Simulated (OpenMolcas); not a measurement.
# A workflow on Si3H8 (trisilane)

Wanted: the energy (HF/ANO-R0), then a single-point energy (CASSCF(4,4)/ANO-R1), then the energy (CASPT2(4,4)/ANO-R1) of Si3H8 (trisilane). 

Program for the calculation: OpenMolcas 26.06.

**1. Starting point**

Si3H8: 11 atoms, total charge 0, spin state singlet. SMILES: `[SiH3][SiH2][SiH3]`. The shape is that of a PBE0-D4/def2-TZVP optimisation.

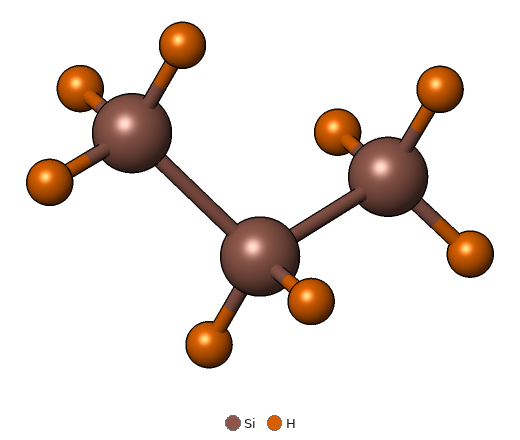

Viewed from a chosen angle; silicon brown, hydrogen orange.

**2. A single-point energy at HF/ANO-R0 (sfX2C) (run 1)**

Contents of step1.input:

```
>>> EXPORT MOLCAS_PRINT=2

&GATEWAY
  Coord
  11
  angstrom
  Si      -1.292570       1.366730      -0.525270
  Si      -0.462570      -0.807300      -0.296320
  Si       1.631930      -0.774400       0.742750
  H       -2.625850       1.367720      -1.185120
  H       -0.354030       2.180440      -1.344070
  H       -1.422540       2.000090       0.814640
  H       -0.343400      -1.440160      -1.640160
  H       -1.410380      -1.620800       0.516390
  H        1.515950      -0.154940       2.090430
  H        2.583820       0.031780      -0.068050
  H        2.179610      -2.149160       0.894770
  Basis = ANO-R0
  Group = NoSym

&SEWARD

&SCF
  PrOrbitals = 1 1
```

Started as:

```sh
$ export MOLCAS_MEM=1860
$ pymolcas step1.input > step1.log
```

Log:

```text
--- Start Module: gateway ---
[...]
--- Stop Module: gateway /rc=_RC_ALL_IS_WELL_ ---
--- Start Module: seward ---
[...]
      Basis functions           35
--- Stop Module: seward /rc=_RC_ALL_IS_WELL_ ---
[...]
--- Start Module: scf ---
[...]
       Convergence after   8 Iterations
[...]
::    Total SCF energy                               -872.4462643920
[...]
      Total spin, S                                     0.0000000000
[...]
      Total electronic charge=   50.000000
      Total            charge=   -0.000000
[...]
      Dipole Moment (debye):
      Origin of the operator (angstrom)=   -0.0361   -0.0630   -0.0231
                   X= -1.5089E-01               Y= -2.6309E-01               Z= -9.6244E-02           Total=  3.1819E-01
      Quadrupole Moment (debye*angstrom):
[...]
--- Stop Module: scf /rc=_RC_ALL_IS_WELL_ ---
[...]
```

It took 2.6 s on 1 thread of Arm Neoverse V2, shared host; peak memory 0.38 GiB.

**3. A single-point energy at CASSCF(4,4)/ANO-R1 (sfX2C, RICD fitting) (run 2)**

Contents of step2.input:

```
>>> EXPORT MOLCAS_PRINT=2

&GATEWAY
 COORD
 11
 angstrom
 Si      -1.292570       1.366730      -0.525270
 Si      -0.462570      -0.807300      -0.296320
 Si       1.631930      -0.774400       0.742750
 H       -2.625850       1.367720      -1.185120
 H       -0.354030       2.180440      -1.344070
 H       -1.422540       2.000090       0.814640
 H       -0.343400      -1.440160      -1.640160
 H       -1.410380      -1.620800       0.516390
 H        1.515950      -0.154940       2.090430
 H        2.583820       0.031780      -0.068050
 H        2.179610      -2.149160       0.894770
 BASIS
 ANO-R0
 GROUP
 NoSym

&SEWARD

&RASSCF
 FILEORB
 $CurrDir/step1.ScfOrb
 ALTER
 3
 1 20 24
 1 21 25
 1 27 31
 SPIN
 1
 NACTEL
 4 0 0
 INACTIVE
 23
 RAS2
 4
 ORBLISTING
 Nothing
>>> COPY $Project.RunFile RUNFIL1
>>> COPY $Project.RasOrb INPORB

&GATEWAY
 COORD
 11
 angstrom
 Si      -1.292570       1.366730      -0.525270
 Si      -0.462570      -0.807300      -0.296320
 Si       1.631930      -0.774400       0.742750
 H       -2.625850       1.367720      -1.185120
 H       -0.354030       2.180440      -1.344070
 H       -1.422540       2.000090       0.814640
 H       -0.343400      -1.440160      -1.640160
 H       -1.410380      -1.620800       0.516390
 H        1.515950      -0.154940       2.090430
 H        2.583820       0.031780      -0.068050
 H        2.179610      -2.149160       0.894770
 BASIS
 ANO-R1
 GROUP
 NoSym
 RICD

&SEWARD
>>> COPY $Project.RunFile RUNFIL2

&EXPBAS

&RASSCF
 FILEORB
 $Project.ExpOrb
 SPIN
 1
 NACTEL
 4 0 0
 INACTIVE
 23
 RAS2
 4
 ORBLISTING
 Nothing
 ORBAPPEAR
 Compact
```

Started as:

```sh
$ export MOLCAS_MEM=1860
$ pymolcas step2.input > step2.log
```

Log:

```text
--- Start Module: gateway ---
[...]
      Basis functions           35
[...]
      Number of active orbitals                  4
[...]
      Spin quantum number                      0.0
[...]
      Active orbitals                            4
[...]
      Number of CSFs                            20
[...]
      Number of root(s) required                 1
[...]
      Convergence after 11 iterations
[...]
      printout of CI-coefficients larger than  0.05 for root  1
      energy=    -872.461197
      conf/sym  1111     Coeff  Weight
             1  2200  -0.99132 0.98271
            10  udud   0.09192 0.00845
      Natural orbitals and occupation numbers for root  1
      sym 1:   1.983110   1.982154   0.018407   0.016329
      ************************************************************************************************************************
      *                                                    Final results                                                     *
[...]
::    RASSCF root number  1 Total energy:   -872.46119741
[...]
      Basis functions           94
[...]
--- Start Module: expbas ---
[...]
      Convergence after 15 iterations
[...]
      Natural orbitals and occupation numbers for root  1
      sym 1:   1.981552   1.980544   0.019980   0.017924
      ************************************************************************************************************************
      *                                                    Final results                                                     *
[...]
::    RASSCF root number  1 Total energy:   -873.30697967
[...]
      Dipole Moment (debye):
      Origin of the operator (angstrom)=   -0.0361   -0.0630   -0.0231
                   X= -8.1065E-02               Y= -1.4153E-01               Z= -5.2042E-02           Total=  1.7120E-01
      Quadrupole Moment (debye*angstrom):
[...]
```

Wall time 11 s (1 thread of Arm Neoverse V2, shared host); peak memory 0.38 GiB.

**4. The energy at CASPT2(4,4)/ANO-R1 (sfX2C, RICD fitting, ipea shift 0.25 Eh, pt2 variant SS) (run 3)**

Contents of step3.inp:

```
&GATEWAY
 Coord
 11
 angstrom
 Si      -1.292570       1.366730      -0.525270
 Si      -0.462570      -0.807300      -0.296320
 Si       1.631930      -0.774400       0.742750
 H       -2.625850       1.367720      -1.185120
 H       -0.354030       2.180440      -1.344070
 H       -1.422540       2.000090       0.814640
 H       -0.343400      -1.440160      -1.640160
 H       -1.410380      -1.620800       0.516390
 H        1.515950      -0.154940       2.090430
 H        2.583820       0.031780      -0.068050
 H        2.179610      -2.149160       0.894770
 Basis = ANO-R1
 Group = NoSym
 RICD

&SEWARD

&RASSCF
 FileOrb = $CurrDir/step2.RasOrb
 Spin = 1
 Nactel = 4 0 0
 Inactive = 23
 Ras2 = 4
 OrbListing = Nothing
 OrbAppear = Compact

&CASPT2
 Imaginary = 0.2
```

Started as:

```sh
$ export MOLCAS_MEM=1860
$ pymolcas step3.inp > step3.log
```

Log:

```text
--- Start Module: gateway ---
[...]
--- Stop Module: gateway /rc=_RC_ALL_IS_WELL_ ---
[...]
      Basis functions           94
[...]
--- Start Module: rasscf ---
[...]
      Number of active orbitals                  4
[...]
      Spin quantum number                      0.0
[...]
      Active orbitals                            4
[...]
      Number of CSFs                            20
[...]
      Number of root(s) required                 1
[...]
      Convergence after  4 iterations
[...]
      printout of CI-coefficients larger than  0.05 for root  1
      energy=    -873.306980
      conf/sym  1111     Coeff  Weight
             1  2200  -0.99052 0.98114
             6  2020   0.05222 0.00273
            10  udud   0.09658 0.00933
            12  0220   0.05008 0.00251
      Natural orbitals and occupation numbers for root  1
      sym 1:   1.981552   1.980545   0.019980   0.017924
      ************************************************************************************************************************
      *                                                    Final results                                                     *
[...]
::    RASSCF root number  1 Total energy:   -873.30697967
[...]
      Total electronic charge=   50.000000
      Total            charge=   -0.000000
[...]
      Dipole Moment (debye):
      Origin of the operator (angstrom)=   -0.0361   -0.0630   -0.0231
                   X= -8.1058E-02               Y= -1.4152E-01               Z= -5.2037E-02           Total=  1.7119E-01
      Quadrupole Moment (debye*angstrom):
[...]
--- Stop Module: rasscf /rc=_RC_ALL_IS_WELL_ ---
[...]
--- Start Module: caspt2 ---
[...]
      E2 (Variational):          -0.3948734826
      Total energy:            -873.7018531569
[...]
      Reference weight:           0.87233
[...]
::    CASPT2 Root  1     Total energy:   -873.70185316
[...]
```

Wall time 7.8 s (1 thread of Arm Neoverse V2, shared host); peak memory 0.084 GiB.

**5. Summary of results**

| quantity | value |
| --- | --- |
| run 1, HF/ANO-R0: total energy | -872.44626 Eh |
| run 1, HF/ANO-R0: dipole moment | 0.32 D |
| run 1, HF/ANO-R0: HOMO energy | -12.85 eV |
| run 1, HF/ANO-R0: LUMO energy | 1.74 eV |
| run 1, HF/ANO-R0: HOMO–LUMO gap | 14.60 eV |
| run 2, CASSCF(4,4)/ANO-R1: total energy | -873.30698 Eh |
| run 2, CASSCF(4,4)/ANO-R1: dipole moment (CASSCF density) | 0.17 D |
| run 3, CASPT2(4,4)/ANO-R1: total energy | -873.70185 Eh |
| run 3, CASPT2(4,4)/ANO-R1: dipole moment (CASSCF density) | 0.17 D |

What this shows: Mulliken charges (run 2, CASSCF(4,4)/ANO-R1) run from -0.13 on Si1 to +0.06 on H4. Mulliken charges (run 3, CASPT2(4,4)/ANO-R1) of the CASSCF density run from -0.13 on Si1 to +0.06 on H4; they depend strongly on the basis.
